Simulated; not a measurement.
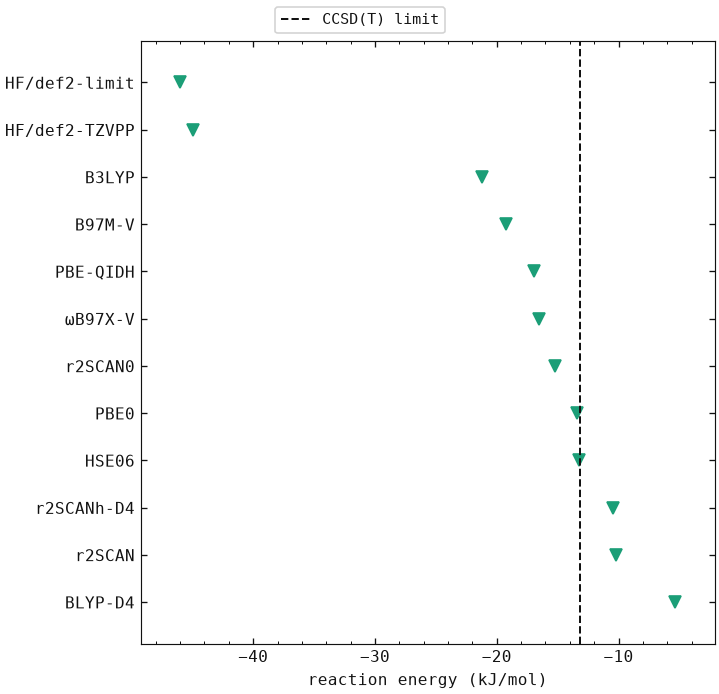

Electronic reaction energy of GeSiH₆O₂ (O[SiH2][GeH2][OH]) + H₂ ([H][H]) → GeH₄O ([OH][GeH3]) + SiH₄O (O[SiH3]) (SMILES in brackets) at several levels (functionals in def2-TZVPP unless a basis is named), isolated molecules at PBE0-D4 triple-zeta geometries, minima by their frequencies, no zero-point or thermal terms. The line is frozen-core CCSD(T) at the basis limit (MP2 extrapolated from triple and quadruple zeta, plus CCSD(T) less MP2 in a smaller set). PBE-QIDH holds a correlation term that converges slowly with the basis, so part of the distance to the limit is basis error. No dispersion term is added to B3LYP, PBE-QIDH, r2SCAN0, PBE0, HSE06 and r2SCAN. The limit lies 4.5 kJ/mol from CCSD(T)/def2-TZVPP, so the line itself is uncertain by a part of that.

Q: What do zero-point energy and temperature add?

A: Zero-point change 11.5 kJ/mol; at 298.15 K and 1 bar the CCSD(T) limit plus thermal terms gives an enthalpy of reaction of −7.6 and a free energy of −16.5 kJ/mol (harmonic PBE0-D4 modes, ideal gas).

Q: Give the values.

A:
```csv
level,kJ/mol,less CCSD(T) limit
HF/def2-limit,−46.0,−32.8
HF/def2-TZVPP,−45.0,−31.8
B3LYP,−21.2,−8.0
B97M-V,−19.2,−6.0
PBE-QIDH,−16.9,−3.7
ωB97X-V,−16.5,−3.3
r2SCAN0,−15.2,−2.0
PBE0,−13.4,−0.2
HSE06,−13.3,−0.1
r2SCANh-D4,−10.5,2.7
r2SCAN,−10.2,3.0
BLYP-D4,−5.3,7.9
CCSD(T) limit,−13.2,0.0
```

Caveats: no scalar relativity up to krypton; outer-core shells are correlated without core-valence functions, which makes the correlated values less sure; one conformer of each flexible molecule.
